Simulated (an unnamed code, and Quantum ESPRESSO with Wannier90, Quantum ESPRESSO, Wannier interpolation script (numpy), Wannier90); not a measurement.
# 2H MnSe2 monolayer in the unnamed code and in Quantum ESPRESSO with Wannier90

The same cell of 2H MnSe2 monolayer goes through two programs. Which numbers are robust?

Program: unnamed code, and Quantum ESPRESSO with Wannier90. Level of theory: PBE, plane waves, spinors with spin–orbit coupling; Wannier interpolation. Results are calculated unless marked as measured.

## 1. The starting structure

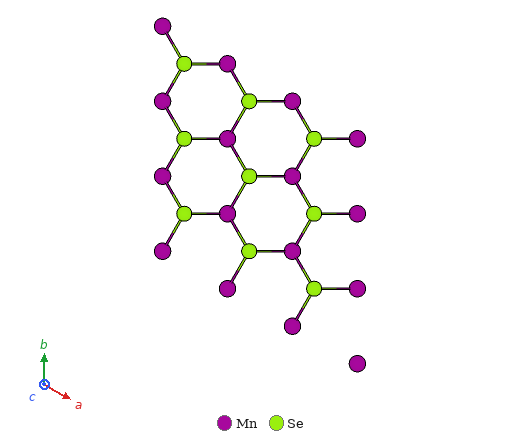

The cell as given, from above (manganese purple, selenium green). 3×3×1 cells are drawn. Bonds to atoms that aren't drawn are left out. Some periodic images of atoms are drawn too.

The cell holds 3 atoms: 1 Mn and 2 Se. Cell: a = 3.300 Å, b = 3.300 Å, c = 16.350 Å, α = 90.0°, β = 90.0°, γ = 120.0°. own sheet built from covalent radii, 13 A of vacuum; start for a relaxation. Vacuum lies along c.

 

## 2. Coarse relaxation

The built sheet is only a guess, so atoms and in-plane cell are relaxed first, cheaply: no spin–orbit coupling and a coarse mesh. The height of the cell is held.

File input.yaml:

```yaml
crystal:
  lattice:
    - [3.29966, 0.0, 0.0]
    - [-1.64983, 2.857589, 0.0]
    - [0.0, 0.0, 16.35]
  atoms:
    - { symbol: Mn, position: [0.0, 0.0, 0.5], spin: 4.0 }
    - { symbol: Se, position: [0.33333333, 0.66666667, 0.60258482] }
    - { symbol: Se, position: [0.33333333, 0.66666667, 0.39741518] }
magnetization:
  spin_polarized: true
kpoints:
  mp_grid: { grid: [6, 6, 1] }
scf:
  occupations: { method: fermi_dirac, width: 0.05 }
  max_iter: 100
hamiltonian:
  xc: pbe
relax:
  adjacent_minimum: "off"
  f_tol: 0.05
  max_steps: 40
  cell: { fix: [c, alpha, beta] }
```

The run is started by

```
$ dft run input.yaml --threads 4 --pin off --max-ram 10240MiB --backend cpu --events-out ev --progress --plain --runs-dir out
```

Numbers of over 12 decimals in the logs are rounded to 6 here.

The program printed:

```text
Engine: dft, aarch64-unknown-linux-gnu
Pseudopotentials: kind: paw
Pseudopotential: Mn, paw, valence charge 15, recommended cutoff 420 eV (normal), Mn.paw
Pseudopotential: Se, paw, valence charge 16, recommended cutoff 420 eV (normal), Se.paw
Functional definition: PBE
  parameter kappa = 0.804
  parameter beta = 0.066725
[...]
cell:  # Å, volume = 160.1115 Å³
    - [3.362692, 0, 0]
    - [-1.681346, 2.912177, 0]
    - [0, 0, 16.35]
  atoms:
    - { symbol: Mn, position: [3.700743442989875e-17, 3.2895496857430804e-17, 0.5] }
    - { symbol: Se, position: [0.333333, 0.666667, 0.592428] }
    - { symbol: Se, position: [0.333333, 0.666667, 0.407572] }
[key lines of the parts left out:]
SCF converged after 11 iterations
Magnetization: 2.2387 μB (24.6193 up, 22.3807 down)
Free energy (F): -14838.018701 eV
Fermi energy:    0.890369 eV
P = ⅓ Tr σ = 0.0207 GPa (0.207 kbar)
```

It took 8.7 s on 4 threads of Arm Neoverse V2, shared host; peak memory 0.48 GiB; 32 s of CPU time.

Step by step:

```
step  energy less that of the first step (eV)  largest force component (eV/Å)  pressure (GPa)  volume (Å³)
   1                                   0.0000                          1.0880           -1.32       154.17
   2                                  -0.1919                          0.1977            0.00       164.44
   3                                  -0.2000                          0.1089           -0.27       161.46
   4                                  -0.2015                          0.0372           -0.12       160.87
   5                                  -0.2019                          0.0060            0.02       160.11
  6*                                  -0.2022                          0.0059            0.02       160.11
```

Relaxation steps marked * repeat the geometry before them on a plane-wave basis chosen anew for their cell, so energy and pressure can jump there.

The run keeps the 12 symmetry operations that it works with, so distortions that break them were not tested.

```
cell as run  before  after  change
      a (Å)   3.300  3.363  +1.9 %
      b (Å)   3.300  3.363  +1.9 %
```

The atoms that moved most (Å, along periodic axes as changes of fractional coordinates times the final cell, across vacuum about the mean position):

```
atom     dx     dy      dz  length
 Se2  0.000  0.000  -0.166   0.166
 Se3  0.000  0.000   0.166   0.166
```

The relaxed structure:

```
Mn Se
1.0
     3.36269    0.00000    0.00000
    -1.68135    2.91218    0.00000
     0.00000    0.00000   16.35000
Mn Se
1 2
Cartesian
  0.0000 0.0000 8.1750
  0.0000 1.9415 9.6862
  0.0000 1.9415 6.6638
```

## 3. Relaxation

A finer mesh and a tighter force limit finish the relaxation; a new start also renews the basis for the changed cell.

input.yaml, the sections that differ from step 2:

```yaml
crystal:
  lattice:
    - [3.3626923323, 0.0, 0.0]
    - [-1.6813461661, 2.9121769849, 0.0]
    - [0.0, 0.0, 16.35]
  atoms:
    - { symbol: Mn, position: [0.0, 0.0, 0.5], spin: 4.0 }
    - { symbol: Se, position: [0.3333333333, 0.6666666667, 0.5924275781] }
    - { symbol: Se, position: [0.3333333333, 0.6666666667, 0.4075724219] }
kpoints:
  mp_grid: { grid: [8, 8, 1] }
relax:
  adjacent_minimum: "off"
  f_tol: 0.01
  max_steps: 60
  cell: { fix: [c, alpha, beta] }
# magnetization, scf, hamiltonian: as in step 2
```

The program printed:

```text
[...]
Crystal: 3 atoms, lattice volume = 160.112 Å³
Basis set: ecut = 420 eV, 3163 PW (Γ), exchange–correlation on 48×48×240 points (8 copies of the dense FFT grid, shifted against one another)
Bands: 31, of which v1, the nominal top of the filled ones, is band 24 counted from 1 (23 counted from 0)
Symmetry: 12 space group operations
[...]
--- Relaxed structure (3 steps of the walk, 3 accepted, 1 SCFs on fresh bases) ---
[...]
cell:  # Å, volume = 159.1380 Å³
    - [3.352453, -2.8779500216536916e-11, 0]
    - [-1.676227, 2.903310, 0]
    - [0, 0, 16.35]
  atoms:
    - { symbol: Mn, position: [0, -2.878355989888598e-17, 0.5] }
    - { symbol: Se, position: [0.333333, 0.666667, 0.592828] }
    - { symbol: Se, position: [0.333333, 0.666667, 0.407172] }
[key lines of the parts left out:]
SCF converged after 6 iterations
Magnetization: 2.1827 μB (24.5914 up, 22.4086 down)
Free energy (F): -14838.033115 eV
Fermi energy:    0.925829 eV
P = ⅓ Tr σ = -0.0138 GPa (-0.138 kbar)
```

Elapsed: 7.2 s, on 4 threads; peak memory 0.49 GiB.

Relaxation path:

```
step  energy less that of the first step (eV)  largest force component (eV/Å)  pressure (GPa)  volume (Å³)
   1                                   0.0000                          0.0291           -0.05       160.11
   2                                  -0.0006                          0.0290           -0.04       158.98
   3                                  -0.0006                          0.0050           -0.01       159.14
  4*                                  -0.0006                          0.0050           -0.01       159.14
```

Relaxation steps marked * repeat the geometry before them on a plane-wave basis chosen anew for their cell, so energy and pressure can jump there.

The run keeps the 12 symmetry operations that it works with, so distortions that break them were not tested.

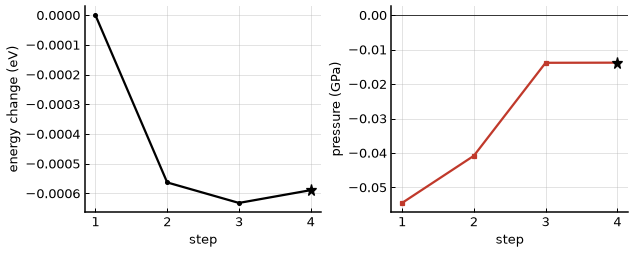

Energy and pressure along the relaxation. Stars mark steps on a basis chosen anew.

```
cell as run  before  after  change
      a (Å)   3.363  3.352  -0.3 %
      b (Å)   3.363  3.352  -0.3 %
```

The relaxed structure:

```xyz
3
Lattice="3.3525 0.0000 0.0000 -1.6762 2.9033 0.0000 0.0000 0.0000 16.3500" Properties=species:S:1:pos:R:3
Mn    0.0000    0.0000    8.1750
Se    0.0000    1.9355    9.6927
Se    0.0000    1.9355    6.6573
```

The relaxations use PAW potentials, the runs below norm-conserving ones.

## 4. Self-consistent run, the unnamed code

Without spin–orbit coupling the anomalous Hall conductivity of a collinear magnet vanishes, so the run uses two-component states. It also sets the energy scale for the windows of the Wannier step. With the coupling on, the direction of the moments lowers the symmetry and decides which components may be finite. A path through the zone is solved too, as a test for the model.

Starting order: parallel moments, majority spin along (0.00, 0.00, 1.00).

File input.yaml:

```yaml
crystal:
  lattice:
    - [3.3524532621, 0.0, 0.0]
    - [-1.676226631, 2.90330969, 0.0]
    - [0.0, 0.0, 16.35]
  atoms:
    - { symbol: Mn, position: [0.0, 0.0, 0.5], spin: 4.0, spin_axis: [0.0, 0.0, 1.0] }
    - { symbol: Se, position: [0.3333333333, 0.6666666667, 0.5928281944] }
    - { symbol: Se, position: [0.3333333333, 0.6666666667, 0.4071718056] }
kpoints:
  mp_grid: { grid: [7, 7, 1] }
  band_path:
    path:
      - [0.0, 0.0, 0.0]
      - [0.5, 0.0, 0.0]
      - [0.3333333333, 0.3333333333, 0.0]
      - [0.0, 0.0, 0.0]
    npoints: 15
scf:
  occupations: { method: fermi_dirac, width: 0.05 }
  n_extra_bands: 11
  max_iter: 120
hamiltonian:
  xc: pbe
  pseudopotentials: { kind: nc_fr }
magnetization:
  noncollinear: true
  spin_orbit: true
basis:
  ecutwfc: 1040.0
output:
  write_bands: true
  eigenvalues: true
checkpoint:
  write: ck
```

The program printed:

```text
Warning: basis.ecutwfc = 1040 eV is below the records' recommended 1306.14654 eV, and the density's cutoff is lower with it unless basis.ecutrho_ratio is high enough to keep the records' density cutoff: compare with a run at a higher cutoff
[...]
Crystal: 3 atoms, lattice volume = 159.138 Å³
Basis set: ecut = 1040 eV, 12139 PW (Γ)
[...]
k-point 0: bands = [... 43 lower, -0.1371, 0.0069, 1.6371, 2.4926, 2.6136, 2.7488, 2.9383, 3.0098, ... 7 higher]
  k-point 1: bands = [... 43 lower, -0.1724, -0.1645, 1.4596, 1.5082, 1.7574, 2.1446, 2.5553, 2.7996, ... 7 higher]
  k-point 2: bands = [... 43 lower, -0.4315, -0.3963, 0.3922, 1.0870, 1.1802, 1.6302, 2.6978, 2.6986, ... 7 higher]
  k-point 11: bands = [... 43 lower, -1.0813, -0.5893, -0.4251, 0.5784, 1.4473, 1.4892, 2.2919, 2.6686, ... 7 higher]
[key lines of the parts left out:]
SCF converged after 17 iterations
Magnetization: |M| = 2.2180 μB,  M = (+0.0000, -0.0000, +2.2180) μB
Free energy (F): -9561.159761 eV
Fermi energy:    1.155037 eV
```

It took 95 s on 4 threads; peak memory 2.5 GiB; 6.3 min of CPU time.

Read from the output:

* Fermi energy: 1.155 eV
* magnetization: 2.218 μB

The run ends ferromagnetic, in the typed pattern.

The cutoff lies under the one recommended for these potentials, to save time; total energies need not be converged at it.

## 5. Topological invariants

The run restarts from the converged density, follows the filled states over planes of the zone, and reads parities where the symmetry of the state allows it.

input.yaml, the sections that differ from step 4:

```yaml
kpoints:
  mp_grid: { grid: [7, 7, 1] }
checkpoint:
  read: ck
output:
  topological_invariants: true
# crystal, scf, hamiltonian, magnetization, basis: as in step 4
```

The program printed:

```text
[...]
Crystal: 3 atoms, lattice volume = 159.138 Å³
Basis set: ecut = 1040 eV, 12139 PW (Γ)
Bands: 58, of which v1, the nominal top of the filled ones, is band 47 counted from 1 (46 counted from 0)
Symmetry: 6 space group operations + 6 with time reversal
[...]
k-points: 12 of 49 (time reversal used)
[...]
smallest direct gap kept (no minimum is searched for): 1.32e-4 eV, known to 7.2e-3 eV, at k = (0.2723, 0.8393, 0.0000) in reciprocal vectors
  plane       C
  k3 = 0      –   in a cell that reaches it, or an image of one, bands 47 and 48 are not found separated: smallest gap kept 1.32e-4 eV, known to 7.2e-3 eV, at k = (0.2723, 0.8393, 0.0000) in reciprocal vectors
[key lines of the parts left out:]
Converged-ψ floor refinement (derivative, response, wavefunction or occupation consumer): ⟨swp⟩=9.5  Hψ=2906  notcnv=0
SCF converged after 3 iterations
Magnetization: |M| = 2.2181 μB,  M = (+0.0000, -0.0000, +2.2181) μB
Free energy (F): -9561.159761 eV
Fermi energy:    1.155168 eV
```

Wall time 1.7 min (4 threads); peak memory 2.3 GiB.

Planes of the zone:

```
normal   place                         result
    b3  centre  bands touch or are unresolved
```

The lowest 47 bands and the next ones touch, or come too close for this mesh to tell, so no index of the whole zone is read.

## 6. The Wannier set

Hall sums need up to millions of k-points, far too many to solve directly. Wannier functions carry the Hamiltonian from a coarse mesh to any point. States in the frozen window are kept exactly on the mesh, and the wide outer window gives the s and p orbitals states to project on.

Trial orbitals: Mn 4s, Mn 3d, Se 4s and Se 4p (28 spinor functions). The windows are counted from the Fermi energy of the run before: outer to 10.8 eV above it, frozen to 3.0 eV.

input.yaml, the sections that differ from step 5:

```yaml
checkpoint:
  read: ck
  post_process_only: true
output:
  wannier:
    kmesh: [5, 5, 1]
    projections:
      - { species: Mn, l: s, shell: 4 }
      - { species: Mn, l: d, shell: 3 }
      - { species: Se, l: s, shell: 4 }
      - { species: Se, l: p, shell: 4 }
    seedname: w
    disentanglement:
      window: [-13.89, 12.01]
      frozen_window: [-13.89, 4.16]
      conv_tol: 1.0e-07
      mix: 0.5
    minimise: true
    conv_tol: 1.0e-05
    max_iter: 1500
    write_tb: true
    ahc: { kmesh: [15, 15, 1], sigma_tolerance_s_per_cm: 10.0 }
# crystal, kpoints, scf, hamiltonian, magnetization, basis: as in step 5
```

The program printed:

```text
[...]
Crystal: 3 atoms, lattice volume = 159.138 Å³
Basis set: ecut = 1040 eV, 12139 PW (Γ)
Bands: 58, of which v1, the nominal top of the filled ones, is band 47 counted from 1 (46 counted from 0)
Symmetry: 6 space group operations + 6 with time reversal
[...]
k-points: 12 of 49 (time reversal used)
Projection manifold: j_resolved (fully-relativistic pseudo-atomic orbitals)
[...]
WARN: <dir> 488 periodic images of 484 elements of H(R) lie 4.88e-4 to 1.95e-3 Å beyond their element's nearest image, near the 9.77e-4 Å window within which an element is shared among its images; whether they share it moves the interpolated H(k) by 2.1e-1 eV (Frobenius norm, root mean square over the Brillouin zone); at the model's own mesh points H(k) does not change
[key lines of the parts left out:]
Magnetization: |M| = 2.2180 μB,  M = (+0.0000, -0.0000, +2.2180) μB
Free energy (F): -9561.159761 eV
Fermi energy:    1.155037 eV
```

It took 81 s on 4 threads; peak memory 1.9 GiB.

Numbers from this step:

- gauge-invariant spread: 29.97 Å²
- total spread: 43.41 Å²
- line searches of the spread: 48
- subspace iterations: 165

The run warns that some states missed the solver's threshold; the test on the path below shows whether that reached the model.

(Part 1 of 3 ends here.)

[Logs and program files are shortened in this print: banners, set-up blocks, solver, clock and traceback lines can be left out without a mark of their own.]

[Logs are printed without paths, hosts, clocks, repeated set-up lines and the standing remarks that a program may print on its own settings, such as how far it seeks lower states.]

[Hosts, paths, dates, database ids (printed as entryN), source tags and the programs' standing remarks are cut or masked in the printed files.]

[Where a cell is said to come from a database of computed structures, the database is the Materials Project.]

[Lattice constants of own cells that a recipe calls measured were typed without a cited source.]

[This study's Quantum ESPRESSO runs used version 7.5.]
